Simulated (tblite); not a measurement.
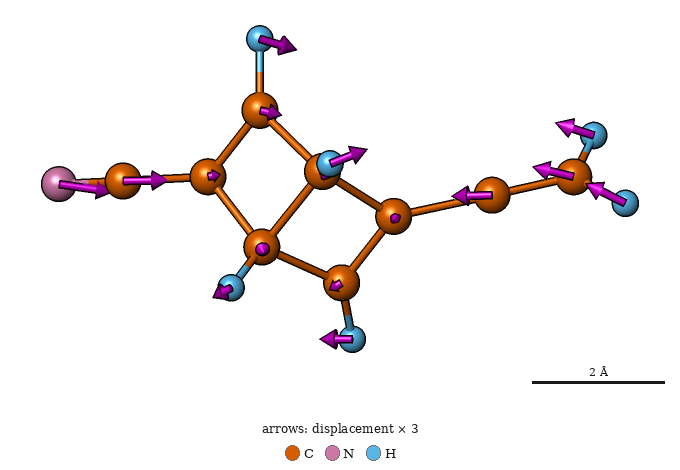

This is a relaxation of C9H6N (multiplicity 2). The starting structure is drawn; purple arrows show the displacements, 3 times their true length. The two geometries are superimposed by the best rigid fit.

Style: ball-and-stick. Shown face on.

The calculation used GFN2-xTB geometry optimisation, gas phase (tblite). 

What did the optimiser do to the structure, and how much energy did it gain?

Answer. The N atom moves most after the best rigid fit: 0.28 Å. Largest moves by element: N 0.28 Å, C 0.24 Å, H 0.23 Å. Near-neighbour distances that change, for instance: C–C 1.544 → 1.327 Å, C–C 1.543 → 1.392 Å, C–C 1.341 → 1.394 Å, C–C 1.501 → 1.533 Å. Bond angles that change, for instance: C–C–H 116.3° → 125.4°, C–C–H 116.6° → 125.2°, C–C–C 118.5° → 112.7°. The energy falls by 1.298 eV in 65 geometry steps.

Run time: the GFN2-xTB geometry optimisation behind this (16 atoms in its input) took 0.44 s (wall time) on one thread of Arm Neoverse V1, with a peak memory of 0.18 GiB. The host was shared with other jobs.
